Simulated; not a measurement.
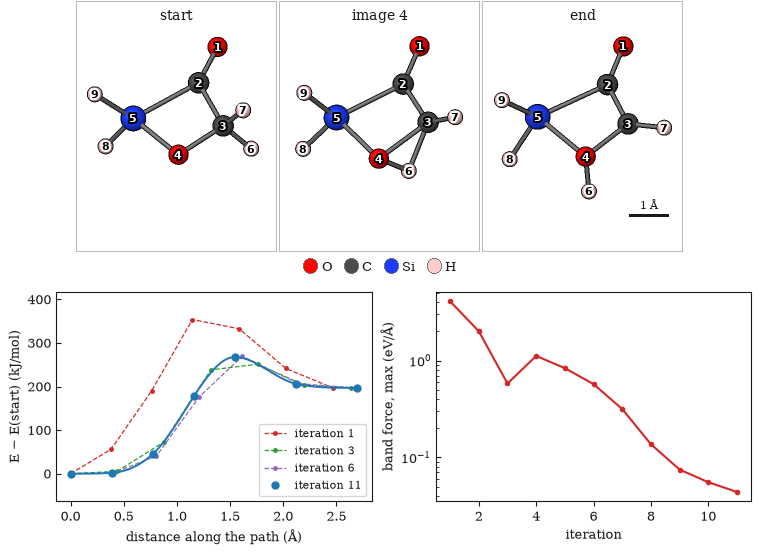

NEB run on C2H4O2Si. Images are numbered from 0 (start) to 6 (end). The plot follows the band through its iterations. The picture is a ball-and-stick view, seen at a tilt.

All numbers below come from UKS PBE-D4/def2-SVP. Set-up: 5 movable images; climbing image; force threshold 0.05 eV/Å; iteration limit 60; starting path through a guess of the saddle point.

**Judge this run.**

The result is final at these settings. The band converged in 11 iterations. The largest component of the band force went from 4.1 to 0.044 eV/Å. The climbing image converged on the top of the path. Its vibrational analysis gives one imaginary mode (1379i cm⁻¹), as a transition state must have. The first iteration put the highest image at 353.9 kJ/mol. The highest point, image 4, lies 267.8 kJ/mol above the start and 70.8 kJ/mol above the end; the end is at +197.0 kJ/mol relative to the start.

Wall times: PBE-D4/def2-SVP vibrational analysis, 90 s; PBE-D4/def2-SVP path search (9 atoms), 3.3 min. They ran on 2 threads of Intel Xeon Platinum 8259CL (Skylake/Cascade Lake). Each time covers all that its run computed. The hosts were shared with other jobs. The program was a development build.
